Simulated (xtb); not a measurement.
# C7H9Cl3Zr (Zr(C5H4Et)Cl3) at GFN2-xTB

We compute a structure relaxation of C7H9Cl3Zr (Zr(C5H4Et)Cl3). 

The calculation is run with xtb 6.7.1 later snapshot.

## 1. Starting point

The species is C7H9Cl3Zr (20 atoms), meant as a singlet with charge 0. As SMILES, `CC[c-]12->[Zr+]345([Cl])([Cl])([Cl])<-[cH]([cH]->3[cH]->41)[cH]->52`. Geometry: a GFN2-xTB relaxation, a rough one for these elements and not checked as a minimum. This is one conformer, not always the lowest. The run starts from this shape.

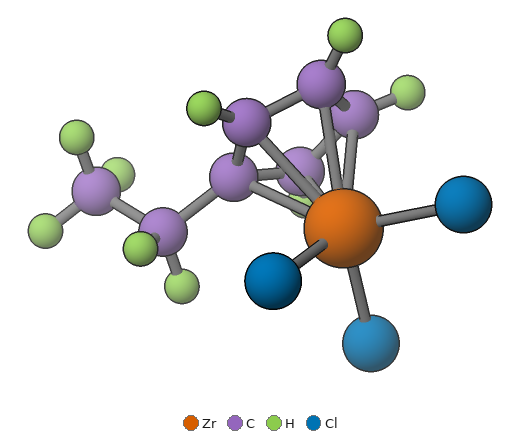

The structure, seen from a chosen angle (zirconium orange, carbon purple, hydrogen green, chlorine blue).

## 2. A structure relaxation at GFN2-xTB

coord reads:

```
$coord
     -0.678392781479     -1.590015561260     -3.435635478137  zr
      0.127802177808      0.287124987376      0.536020815250  c
      1.287905045716      2.891016409020      0.502893916285  c
      1.694139470727      3.881894302468      3.193637150618  c
      1.463970828748     -2.044362413404      0.560209309645  c
     -0.332176058187     -4.037248687173      0.511095327666  c
     -2.777179307273     -2.949125487352      0.495580676183  c
     -2.500901347852     -0.281115658299      0.522887218684  c
      3.107049899587      2.816787966845     -0.489457963539  h
      0.037189810133      4.184817400245     -0.525986369528  h
      2.949031001046      2.630631046308      4.232249525973  h
     -0.098114580391      3.977949081382      4.192867633536  h
      2.525222123076      5.758808083968      3.152100970398  h
      3.493385508506     -2.255917253056      0.769439786164  h
      0.086322689373     -6.032950652868      0.706889851439  h
     -4.541408719962     -3.975133389457      0.670871671503  h
     -4.017519946432      1.087650768290      0.702845837532  h
      3.199306328991     -1.408280599855     -5.319881397001  cl
     -2.497405354522      1.845317560697     -5.312964999385  cl
     -2.528245684876     -4.787829006613     -5.665663483286  cl
$end
```

The run is started by

```sh
$ xtb --opt vtight --gfn 2 -- coord > coord.out 2> xtb.err
```

The log of the run:

```text
* xtb version 6.7.1
[...]
          :  # basis functions                  77          :
[...]
          :  # electrons                        62          :
[...]
          :  Hamiltonian                  GFN2-xTB          :
[...]
          :  net charge                          0          :
          :  unpaired electrons                  0          :
[...]
   *** convergence criteria satisfied after 17 iterations ***
[...]
   *** GEOMETRY OPTIMIZATION CONVERGED AFTER 22 ITERATIONS ***
[...]
   *** convergence criteria satisfied after 3 iterations ***
[...]
         ::                     SUMMARY                     ::
         :::::::::::::::::::::::::::::::::::::::::::::::::::::
         :: total energy             -35.088215046128 Eh    ::
         :: gradient norm              0.000047606576 Eh/a0 ::
         :: HOMO-LUMO gap              2.558850603131 eV    ::
         ::.................................................::
         :: SCC energy               -35.449748533051 Eh    ::
         :: -> isotropic ES            0.061319626665 Eh    ::
         :: -> anisotropic ES         -0.007224855580 Eh    ::
         :: -> anisotropic XC          0.008441581196 Eh    ::
         :: -> dispersion             -0.020996402492 Eh    ::
         :: repulsion energy           0.361533486923 Eh    ::
         :: add. restraining           0.000000000000 Eh    ::
         :: total charge              -0.000000000000 e     ::
         :::::::::::::::::::::::::::::::::::::::::::::::::::::
[...]
        31        2.0000           -0.4022730             -10.9464 (HOMO)
        32                         -0.3082370              -8.3876 (LUMO)
[...]
     #   Z          covCN         q      C6AA      α(0)
     1  40          6.069     1.151   133.672    17.373
     2   6          3.832    -0.042    21.298     6.566
     3   6          3.832    -0.060    21.623     6.616
     4   6          3.753    -0.109    22.647     6.786
     5   6          3.772    -0.098    22.397     6.744
     6   6          3.749    -0.087    22.219     6.723
     7   6          3.748    -0.086    22.213     6.722
     8   6          3.772    -0.098    22.402     6.744
     9   1          0.924     0.071     2.076     2.253
    10   1          0.924     0.072     2.068     2.249
    11   1          0.925     0.052     2.295     2.369
    12   1          0.925     0.052     2.293     2.368
    13   1          0.925     0.051     2.312     2.378
    14   1          0.925     0.092     1.863     2.135
[...]
     #   Z sym  total        # sym  WBO       # sym  WBO       # sym  WBO
 ---------------------------------------------------------------------------
     1  40      4.310 --    19      0.916    18      0.915    20      0.910
                             8      0.271     5      0.271     6      0.255
                             7      0.255     2      0.253
     2   6      3.978 --     5      1.273     8      1.272     3      0.978
                             1      0.253
     3   6      3.990 --     4      1.001     2      0.978    10      0.948
                             9      0.946
     4   6      3.992 --     3      1.001    12      0.986    11      0.986
                            13      0.985
     5   6      3.975 --     6      1.293     2      1.273    14      0.918
                             1      0.271
     6   6      3.979 --     7      1.310     5      1.293    15      0.926
                             1      0.255
[...]
molecular dipole:
                 x           y           z       tot (Debye)
 q only:        0.124       0.374       2.847
   full:        0.019       0.107       2.045       5.205
molecular quadrupole (traceless):
[...]
          | TOTAL ENERGY              -35.088215046128 Eh   |
          | GRADIENT NORM               0.000047606576 Eh/α |
          | HOMO-LUMO GAP               2.558850603131 eV   |
           -------------------------------------------------
[...]
```

Standard error:

```text
normal termination of xtb
```

Wall time 0.41 s (1 thread of Arm Neoverse V1, shared host).

The path in brief:

| step | energy from the first frame kept (eV) |
| --- | --- |
| 0 | 0.0000 |
| 1 | -0.0001 |
| 2 | -0.0002 |
| 3 | -0.0003 |
| 4 | -0.0004 |
| 5 | -0.0005 |
| 6 | -0.0006 |
| 7 | -0.0007 |
| 8 | -0.0008 |
| 9 | -0.0008 |
| 10 | -0.0009 |
| 11 | -0.0010 |
| 12 | -0.0011 |
| 13 | -0.0011 |
| 14 | -0.0011 |
| 15 | -0.0012 |
| 16 | -0.0012 |
| 17 | -0.0012 |
| 18 | -0.0013 |
| 19 | -0.0013 |
| 20 | -0.0013 |
| 21 | -0.0013 |

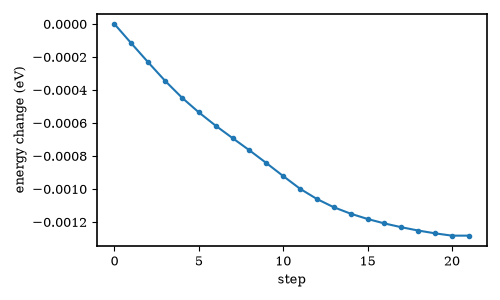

Energy along the run.

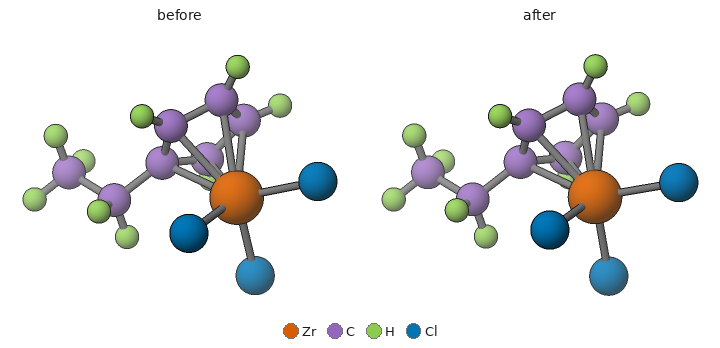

Before and after, at one scale.

After the run. Some bond lengths: Zr1–C2 2.362 Å, C2–C3 1.509 Å, C3–C4 1.532 Å, Zr1–C5 2.409 Å, C2–C5 1.422 Å, Zr1–C6 2.464 Å, C5–C6 1.420 Å, Zr1–C7 2.465 Å, C6–C7 1.416 Å, Zr1–C8 2.409 Å, C2–C8 1.423 Å, C7–C8 1.419 Å, Zr1–Cl18 2.284 Å, Zr1–Cl19 2.284 Å, Zr1–Cl20 2.283 Å, C3–H9 1.097 Å. Some angles: Zr1–C2–C3 116.4°, Zr1–C2–C5 74.5°, Zr1–C2–C8 74.4°, C3–C2–C5 126.1°, C3–C2–C8 126.2°, C5–C2–C8 107.6°, C2–Zr1–C5 34.7°, C2–Zr1–C6 56.9°, C2–Zr1–C7 56.9°, C2–Zr1–C8 34.7°.

## 3. Summary of results

Level: GFN2-xTB.

```
                      quantity          value
       total energy at the end   -35.08822 Eh
                 dipole moment         5.21 D
                   HOMO energy      -10.95 eV
                   LUMO energy       -8.39 eV
                 HOMO–LUMO gap        2.56 eV
             dispersion energy  -55.13 kJ/mol
mean polarisability (D4 model)    133.1 bohr³
```

**Reading.** At the final geometry: Some bond lengths: Zr1–C2 2.362 Å, C2–C3 1.509 Å, C3–C4 1.532 Å, Zr1–C5 2.409 Å, C2–C5 1.422 Å, Zr1–C6 2.464 Å, C5–C6 1.420 Å, Zr1–C7 2.465 Å, C6–C7 1.416 Å, Zr1–C8 2.409 Å, C2–C8 1.423 Å, C7–C8 1.419 Å, Zr1–Cl18 2.284 Å, Zr1–Cl19 2.284 Å, Zr1–Cl20 2.283 Å, C3–H9 1.097 Å. Some angles: Zr1–C2–C3 116.4°, Zr1–C2–C5 74.5°, Zr1–C2–C8 74.4°, C3–C2–C5 126.1°, C3–C2–C8 126.2°, C5–C2–C8 107.6°, C2–Zr1–C5 34.7°, C2–Zr1–C6 56.9°, C2–Zr1–C7 56.9°, C2–Zr1–C8 34.7°. The optimisation took 22 steps and changed the energy by -0.001 eV.
